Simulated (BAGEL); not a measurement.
# HF/def2-SVPD (density fitting with cc-pvqz-jkfit) run of HNO3 (SMILES O=[N+]([O-])O)

Aim: the energy change on altering one bond length of HNO3 at HF/def2-SVPD (density fitting with cc-pvqz-jkfit), from 2 runs. 

The results are computed with BAGEL 1.2.2.

2 further runs of the same task are left out: 2 set aside as unsound or not needed.

## (1) Starting point

HNO3: 5 atoms, total charge 0, spin state singlet. SMILES: `O=[N+]([O-])O`. The coordinates come from a PBE0-D4/def2-TZVP relaxation. This is one conformer, not always the lowest.

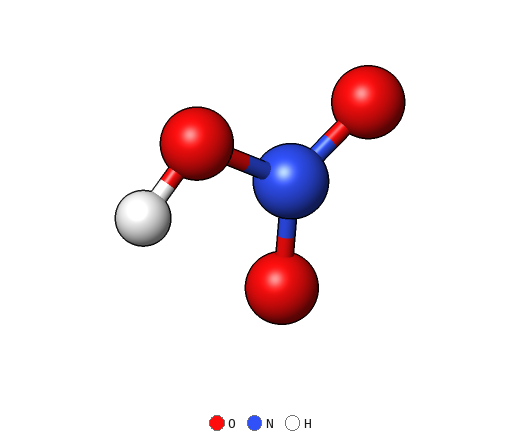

The structure, seen from a chosen angle (oxygen red, nitrogen blue, hydrogen white).

## (2) A single-point energy at HF/def2-SVPD (density fitting with cc-pvqz-jkfit)

Contents of input.json:

```json
{ "bagel": [

{
  "title": "molecule",
  "basis": "def2-svpd.json",
  "df_basis": "cc-pvqz-jkfit",
  "angstrom": true,
  "geometry": [
    { "atom": "O", "xyz": [    1.317870,   -0.315800,    0.746500 ] },
    { "atom": "N", "xyz": [    0.253090,   -0.279730,    0.226190 ] },
    { "atom": "O", "xyz": [   -0.596440,   -1.123960,    0.141450 ] },
    { "atom": "O", "xyz": [   -0.044080,    0.932950,   -0.373960 ] },
    { "atom": "H", "xyz": [   -0.930440,    0.786540,   -0.740170 ] }
  ]
},
{
  "title": "hf",
  "charge": 0
},
{
  "title": "print",
  "file": "orbitals.molden",
  "orbitals": true
}

]}
```

The basis set def2-SVPD is read from a file made from the Basis Set Exchange's data (not shown).

Run with:

```console
BAGEL_NUM_THREADS=1 BAGEL input.json > input.out
```

The program printed:

```text
* using 1 threads per process

  ===============================================================
  ===============================================================

  *** Geometry ***

  { "atom" : "O", "xyz" : [      2.490413,     -0.596776,      1.410681 ] },
  { "atom" : "N", "xyz" : [      0.478271,     -0.528613,      0.427437 ] },
  { "atom" : "O", "xyz" : [     -1.127108,     -2.123977,      0.267302 ] },
  { "atom" : "O", "xyz" : [     -0.083299,      1.763020,     -0.706682 ] },
  { "atom" : "H", "xyz" : [     -1.758277,      1.486345,     -1.398719 ] },

  Number of auxiliary basis functions:      475

  Since a DF basis is specified, we compute 2- and 3-index integrals:
    o Being stored without compression. Storage requirement is 0.036 GB

  Number of basis functions:       97
  Number of electrons      :       32

    * METHOD: MOLECULE                             0.16

  *** RHF ***

  === Nuclear Repulsion ===
   127.6359633179

      * DIIS with orbital gradients will be used.

  === RHF iteration (def2-svpd.json) ===
      0       -278.95428527          0.02650357           0.04
      1       -279.08934946          0.02069011           0.04
      2       -279.24092475          0.00192723           0.04
      3       -279.24307783          0.00079134           0.04
      4       -279.24352603          0.00027308           0.04
      5       -279.24359614          0.00013207           0.04
      6       -279.24361770          0.00005483           0.04
      7       -279.24362193          0.00002552           0.04
      8       -279.24362241          0.00000889           0.04
      9       -279.24362247          0.00000336           0.04
     10       -279.24362248          0.00000159           0.04
     11       -279.24362248          0.00000069           0.04
     12       -279.24362248          0.00000031           0.04
     13       -279.24362248          0.00000019           0.04
     14       -279.24362248          0.00000007           0.04
     15       -279.24362248          0.00000003           0.04
     16       -279.24362248          0.00000001           0.04
     17       -279.24362248          0.00000001           0.04
    * SCF iteration converged.

    * Permanent dipole moment:
           (    0.721395,    -0.530834,     0.544029) a.u.

    * METHOD: HF                                   0.72

    * METHOD: PRINT                                0.01

  ===============================================================
```

Wall time 1.2 s (1 thread of Intel Xeon 6975P-C (Granite Rapids), shared host); peak memory 0.11 GiB.

## (3) The distorted shape, same level

Contents of input.json:

```json
{ "bagel" : [

{
  "title" : "molecule",
  "basis" : "def2-svpd.json",
  "df_basis" : "cc-pvqz-jkfit",
  "angstrom" : true,
  "geometry" : [
    { "atom" : "O", "xyz" : [       1.997491,       0.359581,       0.814292 ] },
    { "atom" : "N", "xyz" : [       0.932711,       0.395651,       0.293982 ] },
    { "atom" : "O", "xyz" : [      -0.596440,      -1.123960,       0.141450 ] },
    { "atom" : "O", "xyz" : [       0.635541,       1.608331,      -0.306168 ] },
    { "atom" : "H", "xyz" : [      -0.250819,       1.461921,      -0.672378 ] }
  ]
},

{
  "title" : "hf"
},

{
  "title" : "print",
  "file" : "orbitals.molden",
  "orbitals" : true
}

]}
```

The basis set def2-SVPD is read from a file made from the Basis Set Exchange's data (not shown).

Run with:

```console
BAGEL_NUM_THREADS=1 BAGEL input.json > input.out
```

The program printed:

```text
* using 1 threads per process

  ===============================================================
  ===============================================================

  *** Geometry ***

  { "atom" : "O", "xyz" : [      3.774711,      0.679510,      1.538789 ] },
  { "atom" : "N", "xyz" : [      1.762568,      0.747672,      0.555545 ] },
  { "atom" : "O", "xyz" : [     -1.127108,     -2.123977,      0.267302 ] },
  { "atom" : "O", "xyz" : [      1.200998,      3.039305,     -0.578574 ] },
  { "atom" : "H", "xyz" : [     -0.473979,      2.762630,     -1.270610 ] },

  Number of auxiliary basis functions:      475

  Since a DF basis is specified, we compute 2- and 3-index integrals:
    o Being stored without compression. Storage requirement is 0.036 GB

  Number of basis functions:       97
  Number of electrons      :       32

    * METHOD: MOLECULE                             0.15

  *** RHF ***

  === Nuclear Repulsion ===
   107.3566479299

      * DIIS with orbital gradients will be used.

  === RHF iteration (def2-svpd.json) ===
      0       -278.24857165          0.03766286           0.04
      1       -275.26619776          0.07274592           0.04
      2       -278.78538061          0.01935516           0.04
      3       -279.02304398          0.00759430           0.04
      4       -279.08164555          0.00319612           0.04
      5       -279.09536505          0.00169110           0.04
      6       -279.09917025          0.00085987           0.04
      7       -279.09969956          0.00018303           0.04
      8       -279.09973402          0.00009647           0.04
      9       -279.09974420          0.00006387           0.04
     10       -279.09975214          0.00004700           0.04
     11       -279.09975899          0.00004052           0.04
     12       -279.09976680          0.00003699           0.04
     13       -279.09977990          0.00003211           0.04
     14       -279.09979826          0.00001920           0.04
     15       -279.09980575          0.00001045           0.04
     16       -279.09980680          0.00000518           0.04
     17       -279.09980693          0.00000223           0.04
     18       -279.09980693          0.00000090           0.05
     19       -279.09980693          0.00000059           0.04
     20       -279.09980693          0.00000028           0.04
     21       -279.09980693          0.00000016           0.04
     22       -279.09980693          0.00000014           0.04
     23       -279.09980693          0.00000011           0.04
     24       -279.09980693          0.00000009           0.04
     25       -279.09980693          0.00000006           0.04
     26       -279.09980693          0.00000004           0.04
     27       -279.09980693          0.00000001           0.04
     28       -279.09980693          0.00000001           0.04
    * SCF iteration converged.

    * Permanent dipole moment:
           (    0.590482,    -0.372841,     0.421944) a.u.

    * METHOD: HF                                   1.20

    * METHOD: PRINT                                0.01

  ===============================================================
```

Run time: 1.7 s. Hardware: 1 thread of Intel Xeon 6975P-C (Granite Rapids), shared host; peak memory 0.11 GiB.

## (4) What came out

Level: HF/def2-SVPD (density fitting with cc-pvqz-jkfit).

| quantity | value |
| --- | --- |
| first shape: total energy | -279.24362 Eh |
| first shape: dipole moment | 2.66 D |
| first shape: HOMO energy | -13.78 eV |
| first shape: LUMO energy | 2.03 eV |
| first shape: HOMO–LUMO gap | 15.81 eV |
| distorted shape: total energy | -279.09981 Eh |
| distorted shape: dipole moment | 2.07 D |
| distorted shape: HOMO energy | -13.39 eV |
| distorted shape: LUMO energy | 0.44 eV |
| distorted shape: HOMO–LUMO gap | 13.84 eV |
| energy change with the N2–O3 bond stretched from 1.201 to 2.161 Å | 3.913 eV |

With the N2–O3 bond stretched from 1.201 to 2.161 Å the energy rises by 3.91 eV (90 kcal/mol). The first shape isn't relaxed at this level, so the change isn't measured from a minimum. A restricted reference can't describe the breaking bond well at this length.
